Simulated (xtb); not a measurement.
**Molecular dynamics of C2HCl3Si**

C2HCl3Si, SMILES C#C[Si](Cl)(Cl)Cl, computed with GFN2-xTB (xtb 6.7.1 later snapshot).

The geometry was optimised with GFN2-xTB.

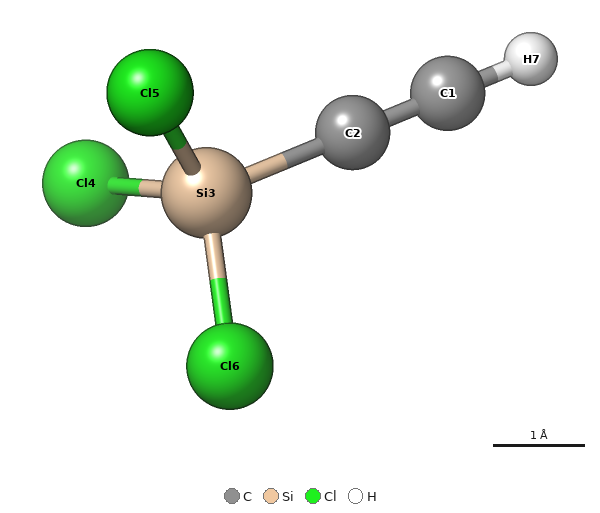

**Figure 1.** The starting structure (ball-and-stick view, seen at a tilt; atoms are numbered from 1 in the order of the input). Bond lengths as drawn: Cl–Si 2.02 Å, C–C 1.20 Å, C–H 1.05 Å and C–Si 1.85 Å.

The input (mol.xyz)
```
7

C      1.36031000    -1.38331800     0.63832600
C      0.55985200    -0.56921400     0.26268500
Si    -0.67168800     0.68309600    -0.31514400
Cl    -2.28997300    -0.28346800    -1.03425000
Cl     0.17380700     1.80133200    -1.76596500
Cl    -1.19334700     1.84781200     1.24739000
H      2.06103900    -2.09623100     0.96695700
```

File input.inp
```
$md
   temp=200
   time=0.2
   step=0.25
   dump=20
   hmass=1
   shake=0
   nvt=false
$end
```

Launch command:
```bash
xtb mol.xyz --md --chrg 0 -I input.inp --gfn 2 > mol.out 2> xtb.err
```

Output
```
* xtb version 6.7.1
   ID    Z sym.   atoms
    1    6 C      1, 2
    2   14 Si     3
    3   17 Cl     4-6
    4    1 H      7

           -------------------------------------------------
          |                Calculation Setup                |
           -------------------------------------------------

          program call               : xtb mol.xyz --md --chrg 0 -I input.inp --gfn 2
          coordinate file            : mol.xyz
          omp threads                :                     1

           -------------------------------------------------
          |                 G F N 2 - x T B                 |
           -------------------------------------------------

      * Hamiltonian:
        H0-scaling (s, p, d)           1.850000    2.230000    2.230000
        zeta-weighting                 0.500000
      * Dispersion:
        s8                             2.700000
        a1                             0.520000
        a2                             5.000000
        s9                             5.000000
      * Repulsion:
        kExp                           1.500000    1.000000
        rExp                           1.000000
      * Coulomb:
        alpha                          2.000000
        third order                    shell-resolved
        anisotropic                    true
        a3                             3.000000
        a5                             4.000000
        cn-shift                       1.200000
        cn-exp                         4.000000
        max-rad                        5.000000

          ...................................................
          :                      SETUP                      :
          :.................................................:
          :  # basis functions                  49          :
          :  # atomic orbitals                  45          :
          :  # shells                           17          :
          :  # electrons                        34          :
          :  max. iterations                   250          :
          :  Hamiltonian                  GFN2-xTB          :
          :  restarted?                      false          :
          :  GBSA solvation                  false          :
          :  PC potential                    false          :
          :  electronic temp.          300.0000000     K    :
          :  accuracy                    1.0000000          :
          :  -> integral cutoff          0.2500000E+02      :
          :  -> integral neglect         0.1000000E-07      :
          :  -> SCF convergence          0.1000000E-05 Eh   :
          :  -> wf. convergence          0.1000000E-03 e    :
          :  Broyden damping             0.4000000          :
          :  net charge                          0          :
          :  unpaired electrons                  0          :
          ...................................................

 iter      E             dE          RMSdq      gap      omega  full diag
   1    -20.2910967 -0.202911E+02  0.844E+00    6.11       0.0  T
   2    -20.3573533 -0.662565E-01  0.463E+00    5.39       1.0  T
   3    -20.3279538  0.293995E-01  0.300E+00    5.69       1.0  T
   4    -20.3678401 -0.398862E-01  0.164E+00    5.46       1.0  T
   5    -20.3865141 -0.186741E-01  0.601E-01    5.44       1.0  T
   6    -20.3878610 -0.134688E-02  0.282E-01    5.51       1.0  T
   7    -20.3876862  0.174788E-03  0.248E-01    5.47       1.0  T
   8    -20.3879179 -0.231671E-03  0.946E-02    5.50       1.0  T
   9    -20.3879573 -0.394383E-04  0.441E-02    5.48       1.0  T
  10    -20.3879665 -0.916397E-05  0.263E-02    5.48       1.4  T
  11    -20.3879685 -0.196087E-05  0.161E-02    5.49       2.4  T
  12    -20.3879699 -0.143790E-05  0.462E-03    5.49       8.2  T
  13    -20.3879700 -0.114723E-06  0.132E-03    5.49      28.7  T
  14    -20.3879700 -0.987133E-08  0.194E-04    5.49     194.7  T
  15    -20.3879700  0.835669E-10  0.228E-04    5.49     165.8  T

   *** convergence criteria satisfied after 15 iterations ***

         #    Occupation            Energy/Eh            Energy/eV
      -------------------------------------------------------------
         1        2.0000           -1.0857333             -29.5443
       ...           ...                  ...                  ...
        11        2.0000           -0.4602002             -12.5227
        12        2.0000           -0.4528390             -12.3224
        13        2.0000           -0.4528383             -12.3224
        14        2.0000           -0.4468661             -12.1598
        15        2.0000           -0.4468646             -12.1598
        16        2.0000           -0.4456779             -12.1275
        17        2.0000           -0.4440152             -12.0823 (HOMO)
        18                         -0.2423908              -6.5958 (LUMO)
        19                         -0.2423831              -6.5956
        20                         -0.1788853              -4.8677
        21                         -0.1346471              -3.6639
        22                         -0.1346433              -3.6638
       ...                                ...                  ...
        45                          1.3280589              36.1383
      -------------------------------------------------------------
                  HL-Gap            0.2016244 Eh            5.4865 eV
             Fermi-level           -0.3432030 Eh           -9.3390 eV

 SCC (total)                   0 d,  0 h,  0 min,  0.008 sec
 SCC setup                      ...        0 min,  0.000 sec (  0.652%)
 Dispersion                     ...        0 min,  0.000 sec (  0.222%)
 classical contributions        ...        0 min,  0.000 sec (  0.049%)
 integral evaluation            ...        0 min,  0.001 sec ( 13.080%)
 iterations                     ...        0 min,  0.005 sec ( 62.849%)
 molecular gradient             ...        0 min,  0.002 sec ( 22.242%)
 printout                       ...        0 min,  0.000 sec (  0.780%)

         :::::::::::::::::::::::::::::::::::::::::::::::::::::
         ::                     SUMMARY                     ::
         :::::::::::::::::::::::::::::::::::::::::::::::::::::
         :: total energy             -20.217906615841 Eh    ::
         :: gradient norm              0.000076031439 Eh/a0 ::
         :: HOMO-LUMO gap              5.486479686705 eV    ::
         ::.................................................::
         :: SCC energy               -20.387957913568 Eh    ::
         :: -> isotropic ES            0.031068381575 Eh    ::
         :: -> anisotropic ES         -0.003694074263 Eh    ::
         :: -> anisotropic XC          0.008796614339 Eh    ::
         :: -> dispersion             -0.007838450318 Eh    ::
         :: repulsion energy           0.170051297727 Eh    ::
         :: add. restraining           0.000000000000 Eh    ::
         :: total charge              -0.000000000000 e     ::
         :::::::::::::::::::::::::::::::::::::::::::::::::::::

           -------------------------------------------------
          |                Property Printout                |
           -------------------------------------------------

    * Orbital Energies and Occupations

         #    Occupation            Energy/Eh            Energy/eV
      -------------------------------------------------------------
         1        2.0000           -1.0857333             -29.5443
       ...           ...                  ...                  ...
         5        2.0000           -0.6338155             -17.2470
         6        2.0000           -0.5442408             -14.8095
         7        2.0000           -0.4944712             -13.4552
         8        2.0000           -0.4944687             -13.4552
         9        2.0000           -0.4899151             -13.3313
        10        2.0000           -0.4602030             -12.5228
        11        2.0000           -0.4602002             -12.5227
        12        2.0000           -0.4528390             -12.3224
        13        2.0000           -0.4528383             -12.3224
        14        2.0000           -0.4468661             -12.1598
        15        2.0000           -0.4468646             -12.1598
        16        2.0000           -0.4456779             -12.1275
        17        2.0000           -0.4440152             -12.0823 (HOMO)
        18                         -0.2423908              -6.5958 (LUMO)
        19                         -0.2423831              -6.5956
        20                         -0.1788853              -4.8677
        21                         -0.1346471              -3.6639
        22                         -0.1346433              -3.6638
        23                         -0.0999563              -2.7199
        24                         -0.0153470              -0.4176
        25                         -0.0153422              -0.4175
        26                         -0.0017477              -0.0476
        27                         -0.0017469              -0.0475
        28                          0.0015038               0.0409
       ...                                ...                  ...
        45                          1.3280589              36.1383
      -------------------------------------------------------------
                  HL-Gap            0.2016244 Eh            5.4865 eV
             Fermi-level           -0.3432030 Eh           -9.3390 eV

     #   Z          covCN         q      C6AA      α(0)
     1   6          1.910    -0.053    32.529     9.211
     2   6          1.862    -0.082    33.373     9.331
     3  14          3.295     0.568   118.907    22.177
     4  17          0.811    -0.180   104.708    15.654
     5  17          0.811    -0.180   104.708    15.654
     6  17          0.811    -0.180   104.708    15.654
     7   1          0.928     0.107     1.721     2.052

 Mol. C6AA /au·bohr⁶  :       2927.143988
 Mol. C8AA /au·bohr⁸  :     125681.370057
 Mol. α(0) /au        :         89.731316

Wiberg/Mayer (AO) data.
largest (>0.10) Wiberg bond orders for each atom

 ---------------------------------------------------------------------------
     #   Z sym  total        # sym  WBO       # sym  WBO       # sym  WBO
 ---------------------------------------------------------------------------
     1   6      3.968 --     2      2.910     7      0.962
     2   6      3.972 --     1      2.910     3      0.917
     3  14      4.295 --     4      1.104     6      1.104     5      1.104
                             2      0.917
     4  17      1.281 --     3      1.104
     5  17      1.281 --     3      1.104
     6  17      1.281 --     3      1.104
     7   1      0.989 --     1      0.962
 ---------------------------------------------------------------------------

Topologies differ in total number of bonds
Writing topology from bond orders to xtbtopo.mol

molecular dipole:
                 x           y           z       tot (Debye)
 q only:        0.602      -0.612       0.282
   full:        0.464      -0.472       0.218       1.770
molecular quadrupole (traceless):
                xx          xy          yy          xz          yz          zz
 q only:        0.489      -2.003       0.557       0.925      -0.940      -1.046
  q+dip:        1.307      -5.348       1.487       2.467      -2.509      -2.794
   full:        0.802      -3.283       0.914       1.515      -1.540      -1.716

           -------------------------------------------------
          | TOTAL ENERGY              -20.217906615841 Eh   |
          | GRADIENT NORM               0.000076031439 Eh/α |
          | HOMO-LUMO GAP               5.486479686705 eV   |
           -------------------------------------------------
           -------------------------------------------------
          |               Molecular Dynamics                |
           -------------------------------------------------
 trajectories on xtb.trj or xtb.trj.<n>

 MD time /ps        :    0.20
 dt /fs             :    0.25
 SCC accuracy       :    2.00
 temperature /K     :  200.00
 max steps          :   800
 block length (av.) :  5000
 dumpstep(trj) /fs  :   20.00    80
 dumpstep(coords)/fs: 1000.00  4000
 H atoms mass (amu) :     1
 # deg. of freedom  :    21
 SHAKE off
         time (ps)    <Epot>      Ekin   <T>   T     Etot       error
      0    0.00      0.00000   0.0190    0.    0.   -20.19891    0.0000
    200    0.05    -20.11003   0.0095  280.  287.   -20.20125    0.0000
    400    0.10    -20.15901   0.0092  245.  276.   -20.20107   -0.0002
    600    0.15    -20.17577   0.0062  245.  185.   -20.20129    0.0000
 average properties
 Epot               :  -20.184481204429932
 Epot (accurate SCC):  -20.209663011712763
 Ekin               :   8.4469334826069581E-003
 Etot               :  -20.176034270947326
 T                  :   254.03172801052693
 normal exit of md()

------------------------------------------------------------------------
------------------------------------------------------------------------
 total:
 *  cpu-time:     0 d,  0 h,  0 min,  4.471 sec
 * ratio c/w:     1.000 speedup
 SCF:
 *  cpu-time:     0 d,  0 h,  0 min,  0.008 sec
 * ratio c/w:     1.000 speedup
 MD:
 *  cpu-time:     0 d,  0 h,  0 min,  4.457 sec
 * ratio c/w:     1.000 speedup
```

Trajectory as extended XYZ (Å, eV, eV/Å), 10 frames, from step=0 to step=9
```
7
Properties=species:S:1:pos:R:3 step=0 time_fs=0.0 energy=-550.15727
C     1.3603   -1.3833    0.6383
C     0.5598   -0.5692    0.2627
Si   -0.6717    0.6831   -0.3151
Cl   -2.2900   -0.2835   -1.0342
Cl    0.1738    1.8013   -1.7660
Cl   -1.1933    1.8478    1.2474
H     2.0610   -2.0962    0.9670
7
Properties=species:S:1:pos:R:3 step=1 time_fs=20.0 energy=-549.97191
C     1.2804   -1.4501    0.5695
C     0.4546   -0.6197    0.3767
Si   -0.6083    0.7517   -0.2635
Cl   -2.2186   -0.3169   -1.0246
Cl    0.1344    1.8291   -1.8122
Cl   -1.2067    1.8455    1.2333
H     1.8025   -2.3447    0.7026
7
Properties=species:S:1:pos:R:3 step=2 time_fs=40.0 energy=-549.87889
C     1.1645   -1.6227    0.5080
C     0.4749   -0.6097    0.3970
Si   -0.6049    0.7369   -0.3115
Cl   -2.1289   -0.3287   -1.0064
Cl    0.1031    1.8454   -1.8328
Cl   -1.2394    1.9038    1.2818
H     1.9459   -2.2046    0.9106
7
Properties=species:S:1:pos:R:3 step=3 time_fs=60.0 energy=-549.88945
C     1.0927   -1.6300    0.5686
C     0.5743   -0.5785    0.2640
Si   -0.6000    0.7288   -0.2697
Cl   -2.1017   -0.3640   -1.0136
Cl    0.0869    1.8566   -1.8280
Cl   -1.2456    1.9389    1.2843
H     1.3029   -2.6532    0.6057
7
Properties=species:S:1:pos:R:3 step=4 time_fs=80.0 energy=-549.77957
C     0.9569   -1.6637    0.5485
C     0.6604   -0.5772    0.1706
Si   -0.5825    0.7964   -0.2159
Cl   -2.1171   -0.4118   -1.0252
Cl    0.0755    1.8579   -1.7855
Cl   -1.2240    1.9346    1.2386
H     1.5964   -2.3605    0.9823
7
Properties=species:S:1:pos:R:3 step=5 time_fs=100.0 energy=-549.94928
C     1.0107   -1.6080    0.5799
C     0.5626   -0.5560    0.1799
Si   -0.5949    0.7327   -0.2943
Cl   -2.1074   -0.4156   -1.0015
Cl    0.0816    1.8813   -1.7478
Cl   -1.2079    1.9458    1.2316
H     1.3390   -2.5856    0.7705
7
Properties=species:S:1:pos:R:3 step=6 time_fs=120.0 energy=-549.98620
C     1.1122   -1.6497    0.5908
C     0.5130   -0.6206    0.3008
Si   -0.6714    0.7191   -0.3483
Cl   -2.1336   -0.4182   -0.9818
Cl    0.1173    1.9413   -1.7557
Cl   -1.1841    1.9324    1.2144
H     1.6810   -2.4865    0.8932
7
Properties=species:S:1:pos:R:3 step=7 time_fs=140.0 energy=-549.93674
C     1.1719   -1.5427    0.5924
C     0.4370   -0.6500    0.3457
Si   -0.6176    0.7058   -0.3042
Cl   -2.2352   -0.4442   -0.9991
Cl    0.1517    1.9778   -1.7589
Cl   -1.1597    1.8982    1.1821
H     1.8859   -2.2046    0.9638
7
Properties=species:S:1:pos:R:3 step=8 time_fs=160.0 energy=-549.95488
C     1.3127   -1.4381    0.6756
C     0.4669   -0.6511    0.3098
Si   -0.6400    0.6894   -0.3613
Cl   -2.2916   -0.4129   -1.0095
Cl    0.1643    1.9441   -1.7177
Cl   -1.1523    1.8833    1.1838
H     1.7573   -2.3736    0.8486
7
Properties=species:S:1:pos:R:3 step=9 time_fs=180.0 energy=-549.88913
C     1.3335   -1.4215    0.6965
C     0.5790   -0.5800    0.2085
Si   -0.7137    0.6343   -0.3961
Cl   -2.2944   -0.3322   -1.0126
Cl    0.1742    1.8770   -1.6836
Cl   -1.1577    1.8659    1.1963
H     2.1709   -1.7459    1.2452
```

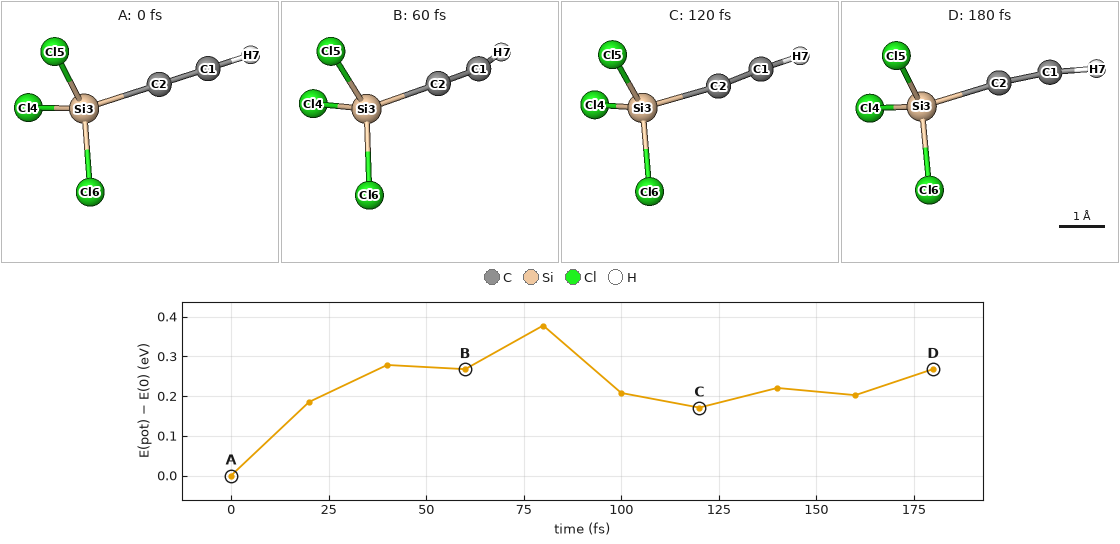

**Figure 2.** Frames of the molecular dynamics (ball-and-stick, seen at a tilt) above the curves, on which the letters mark them. The trajectory kept here has 10 frames over 180 fs. The potential energy ends 0.268 eV above its first value. After an unweighted best fit of the last frame on the first, the root-mean-square displacement is 0.15 Å, and H7 has moved furthest (0.25 Å).

Key numbers

- outcome: finished
- trajectory: 10 frames kept, 180 fs
- electrons treated: 34
- potential energy (first step): −20.217907 hartree
- dispersion energy (first step): −0.007838 hartree
- basis functions (first step): 49
- hardware: 1 thread of Arm Neoverse V2, 24 GiB of memory available, shared host
- wall time: 4.5 s
- peak memory: 0.073 GiB

Remarks

Settings chosen away from the usual ones: method = gfn2-xtb; task = md; geo = {"prev": "A"}; x = {"md_temperature": 200, "md_time": 0.2, "time_step": 0.25, "md_dump": 20, "hydrogen_mass": 1, "shake": 0, "nvt": "false"}. So short a trajectory is not equilibrated.
